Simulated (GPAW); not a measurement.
# Eigenchannels: O₂ in line between two Os chains

The transmission of O₂ in line between two Os chains is taken apart here into eigenchannels, independent ways through the junction (PBE in GPAW, DZP basis). They are numbered by size at each energy, so that one number can stand for different waves at different energies. The atoms stand where they were built, without relaxation. Spin–orbit coupling is left out. Both spins are treated alike.

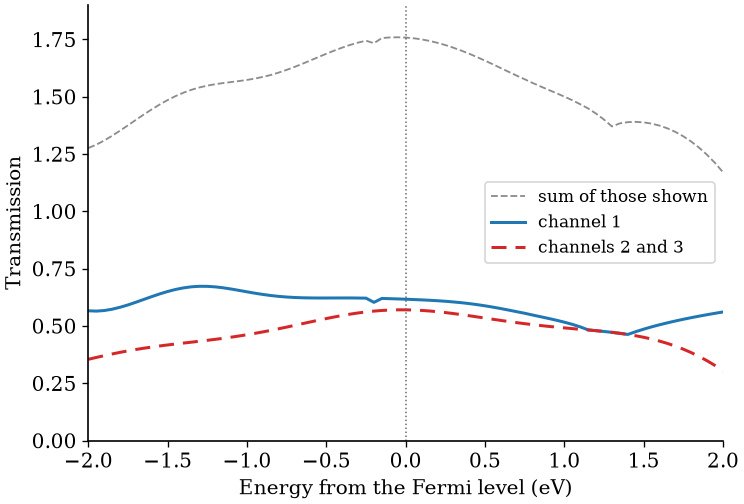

At the Fermi level channel 1, channel 2 and channel 3 pass 0.62, 0.57 and 0.57 of an electron wave for each spin. The leads are straight, evenly spaced chains, which a free chain of such atoms needn't be.

Unless a measurement is named, the values are calculated.

Measured cost: 3 min on 2 threads of Intel Xeon 6975P-C (Granite Rapids), shared host (GPAW, transmission, PBE, LCAO, Os7O, 16 atoms, k-mesh 1×1×3, basis dzp, transverse mesh 1×1).
